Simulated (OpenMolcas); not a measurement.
## Single-point calculation of CHClInNO (part 1 of 2)

The run: single-point calculation of CHClInNO. Method and program: HF/STO-3G, RHF (OpenMolcas 26.06).

The geometry comes from this level: PBE0-D4/def2-TZVP.

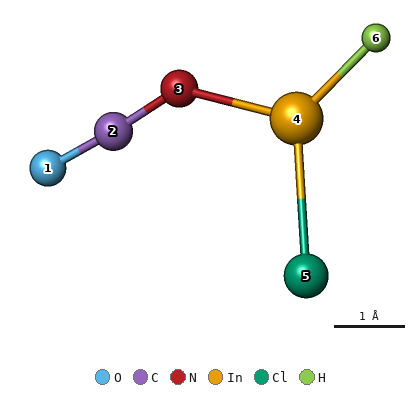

**Figure 1.** The input geometry (ball-and-stick view, seen at a tilt; atoms are numbered from 1 in the order of the input). Sticks mark near contacts. Bond lengths as drawn: Cl–In 2.32 Å, C–N 1.21 Å, C–O 1.17 Å, H–In 1.69 Å and In–N 2.02 Å.

Input
```
>>> EXPORT MOLCAS_PRINT=2

&GATEWAY
  Coord
  6
  angstrom
  O        1.628000      -2.320400       0.058100
  C        0.896600      -1.470900       0.379300
  N        0.136700      -0.626900       0.782100
  In      -0.744200       1.027900       0.031300
  Cl      -0.127000       1.382000      -2.172000
  H       -1.790100       2.008300       0.921200
  Basis=STO-3G
  Group=NoSym

&SEWARD

&SCF
  PrOrbitals=1 2
```

Launched with:
```bash
export MOLCAS_MEM=1860
pymolcas step1.inp > step1.log
```

What the program printed
```
--- Start Module: gateway ---

                                              &GATEWAY

                       available to each process: 1.9 GB of memory, 1 thread

++    Symmetry information:
      ---------------------

                    Character Table for C1

                             E
                    a        1  x, y, xy, Rz, z, xz, Ry, yz, Rx, I
--

++    Basis set information:
      ----------------------

      Basis set label: O.STO-3G.........

      Electronic valence basis set:
      ------------------
      Associated Effective Charge   8.000000 au
      Associated Actual Charge      8.000000 au
      Nuclear Model: Point charge

      Shell  nPrim  nBasis  Cartesian Spherical Contaminant
         s       6       2        X
         p       3       1        X

      Basis set label: C.STO-3G.........

      Electronic valence basis set:
      ------------------
      Associated Effective Charge   6.000000 au
      Associated Actual Charge      6.000000 au
      Nuclear Model: Point charge

      Shell  nPrim  nBasis  Cartesian Spherical Contaminant
         s       6       2        X
         p       3       1        X

      Basis set label: N.STO-3G.........

      Electronic valence basis set:
      ------------------
      Associated Effective Charge   7.000000 au
      Associated Actual Charge      7.000000 au
      Nuclear Model: Point charge

      Shell  nPrim  nBasis  Cartesian Spherical Contaminant
         s       6       2        X
         p       3       1        X

      Basis set label: IN.STO-3G.........

      Electronic valence basis set:
      ------------------
      Associated Effective Charge  49.000000 au
      Associated Actual Charge     49.000000 au
      Nuclear Model: Point charge

      Shell  nPrim  nBasis  Cartesian Spherical Contaminant
         s      15       5        X
         p      12       4        X
         d       6       2                 X

      Basis set label: CL.STO-3G.........

      Electronic valence basis set:
      ------------------
      Associated Effective Charge  17.000000 au
      Associated Actual Charge     17.000000 au
      Nuclear Model: Point charge

      Shell  nPrim  nBasis  Cartesian Spherical Contaminant
         s       9       3        X
         p       6       2        X

      Basis set label: H.STO-3G.........

      Electronic valence basis set:
      ------------------
      Associated Effective Charge   1.000000 au
      Associated Actual Charge      1.000000 au
      Nuclear Model: Point charge

      Shell  nPrim  nBasis  Cartesian Spherical Contaminant
         s       3       1        X
--

++    Molecular structure info:
      -------------------------

                    ************************************************
                    **** Cartesian Coordinates / bohr, angstrom ****
                    ************************************************

     Center  Label                x              y              z                     x              y              z
        1      O1               3.076474      -4.384921       0.109793              1.628000      -2.320400       0.058100
        2      C2               1.694328      -2.779598       0.716773              0.896600      -1.470900       0.379300
        3      N3               0.258326      -1.184669       1.477955              0.136700      -0.626900       0.782100
        4      IN4             -1.406334       1.942449       0.059148             -0.744200       1.027900       0.031300
        5      CL5             -0.239995       2.611602      -4.104485             -0.127000       1.382000      -2.172000
        6      H6              -3.382799       3.795137       1.740816             -1.790100       2.008300       0.921200

                    ***************************************
                    *    InterNuclear Distances / bohr    *
                    ***************************************

               1 O1            2 C2            3 N3            4 IN4           5 CL5           6 H6
    1 O1       0.000000
    2 C2       2.203591        0.000000
    3 N3       4.478330        2.277125        0.000000
    4 IN4      7.754595        5.687206        3.816147        0.000000
    5 CL5      8.815352        7.486733        6.769315        4.375381        0.000000
    6 H6      10.549682        8.369769        6.174573        3.188553        6.741329        0.000000

                    *******************************************
                    *    InterNuclear Distances / angstrom    *
                    *******************************************

               1 O1            2 C2            3 N3            4 IN4           5 CL5           6 H6
    1 O1       0.000000
    2 C2       1.166090        0.000000
    3 N3       2.369830        1.205003        0.000000
    4 IN4      4.103555        3.009540        2.019418        0.000000
    5 CL5      4.664883        3.961809        3.582167        2.315352        0.000000
    6 H6       5.582651        4.429091        3.267443        1.687309        3.567358        0.000000

                    **************************************
                    *    Valence Bond Angles / degree    *
                    **************************************
                          Atom centers                 Phi
                      1 O1       2 C2       3 N3       176.26
--

            Nuclear Potential Energy            502.37108372 au

--- Stop Module: gateway /rc=_RC_ALL_IS_WELL_ ---

--- Start Module: seward ---

                                              &SEWARD

                       available to each process: 1.9 GB of memory, 1 thread

               SEWARD will generate:
                  Multipole Moment integrals up to order  2
                  Kinetic Energy integrals
                  Nuclear Attraction integrals (point charge)
                  One-Electron Hamiltonian integrals
                  Velocity integrals
                  Orbital angular momentum around ( -0.5197   1.0279  -0.5388 )
                  Velocity quadrupole around ( -0.5197   1.0279  -0.5388 )
                  Two-Electron Repulsion integrals

                   Integrals are discarded if absolute value <: 1.00E-14
                   Integral cutoff threshold is set to       <: 1.00E-16

            Nuclear Potential Energy            502.37108372 au

      Basis set specifications :
      Symmetry species         a
      Basis functions           52

--- Stop Module: seward /rc=_RC_ALL_IS_WELL_ ---

--- Start Module: scf ---

                                                &SCF

                       available to each process: 1.9 GB of memory, 1 thread

++    Input section:
      --------------

      Header of the integral files:

      Cartesian coordinates in angstrom:
      -----------------------------------------------------
      No.  Label        X            Y            Z
      -----------------------------------------------------
       1   O1         1.62800000  -2.32040000   0.05810000
       2   C2         0.89660000  -1.47090000   0.37930000
       3   N3         0.13670000  -0.62690000   0.78210000
       4   IN4       -0.74420000   1.02790000   0.03130000
       5   CL5       -0.12700000   1.38200000  -2.17200000
       6   H6        -1.79010000   2.00830000   0.92120000
      -----------------------------------------------------
      Nuclear repulsion energy =  502.37108372
--

++    Orbital specifications:
      -----------------------

      Symmetry species               1
                                     a
      Frozen orbitals                0
      Occupied orbitals             44
      Secondary orbitals             8
      Deleted orbitals               0
      Total number of orbitals      52
      Number of basis functions     52
--

      Molecular charge                           0.000

++    Optimization specifications:
      ----------------------------

      SCF Algorithm: Conventional
      Minimized density differences are used
      Number of density matrices in core                 5
      Maximum number of NDDO SCF iterations            400
      Maximum number of HF SCF iterations              400
      Threshold for SCF energy change             1.00E-09
      Threshold for density matrix                1.00E-04
      Threshold for Fock matrix                   1.50E-04
      Threshold for linear dependence             1.00E-09
      Threshold at which DIIS is turned on        1.50E-01
      Maximum depth in the DIIS procedure                5
      Maximum depth in the BFGS Hessian update          30
      Threshold at which QNR/C2DIIS is turned on  7.50E-02
      Threshold for Norm(delta) (QNR/C2DIIS)      1.00E-03
      All orbitals punched on: SCFORB
--

      Input vectors read from INPORB
      Orbital file label: *Guess orbitals

++ Convergence information
                                   SCF        iterations: Energy and convergence statistics

Iter     Tot. SCF        One-elec.       Two-elec.     Energy      Max Dij or  Max Fij      DNorm      TNorm      AccCon     Time
         Energy          Energy          Energy        Change      Delta Norm                                                in Sec.

 The total and one-electron energies are shifted by a value of      6000. a.u.

   1  -302.693460646 -3729.780800997  2924.716256629   0.00E+00    4.57E-01*   3.26E-01*    1.73E+01   5.86E+02   None         0.
   2  -303.061358271 -3729.212901373  2923.780459380  -3.68E-01*   2.24E-01*   1.08E-01*    2.50E+00   5.86E+02   EDIIS        0.
   3  -303.114005132 -3728.648506620  2923.163417766  -5.26E-02*   1.11E-01*   5.33E-02*    7.95E-01   5.86E+02   EDIIS        0.
   4  -303.125433820 -3728.376997157  2922.880479616  -1.14E-02*   1.27E-02*   1.85E-02*    1.67E-01   5.86E+02   c2DIIS       0.
   5  -303.129728509 -3728.196146657  2922.695334426  -4.29E-03*   9.37E-03*   3.37E-03*    5.32E-02   5.86E+02   QNRc2DIIS    0.
   6  -303.129772567 -3728.239038784  2922.738182496  -4.41E-05*   4.16E-03*   3.78E-03*    1.48E-02   5.86E+02   QNRc2DIIS    0.
   7  -303.129829662 -3728.178003756  2922.677090372  -5.71E-05*   1.34E-03*   3.51E-04*    2.47E-03   5.86E+02   QNRc2DIIS    0.
   8  -303.129831767 -3728.162015299  2922.661099810  -2.11E-06*   5.60E-04    7.96E-05     1.12E-03   5.86E+02   QNRc2DIIS    0.
   9  -303.129831967 -3728.163852804  2922.662937115  -1.99E-07*   1.22E-04    3.52E-05     5.36E-04   5.86E+02   QNRc2DIIS    0.
  10  -303.129831983 -3728.163813937  2922.662898232  -1.67E-08*   5.32E-05    1.35E-05     9.83E-05   5.86E+02   QNRc2DIIS    0.
  11  -303.129831989 -3728.163762312  2922.662846602  -5.07E-09*   3.47E-05    5.92E-06     1.47E-04   5.86E+02   QNRc2DIIS    0.
  12  -303.129831990 -3728.163649229  2922.662733518  -1.06E-09*   5.46E-06    1.31E-06     6.18E-04   5.86E+02   QNRc2DIIS    0.
  13  -303.129831990 -3728.163644039  2922.662728327  -3.55E-11    9.33E-07    1.83E-07     3.36E-02   5.86E+02   QNRc2DIIS    0.

       Convergence after  13 Iterations
--

 *****************************************************************************************************************************
 *                                             SCF/KS-DFT Program, Final results                                             *
 *                                                       Final Results                                                       *
 *****************************************************************************************************************************
```

Timing: the OpenMolcas run behind this (6 atoms in its input) took 1.6 s of wall time on one thread of Intel Xeon 6975P-C (Granite Rapids). The host was shared with other jobs.
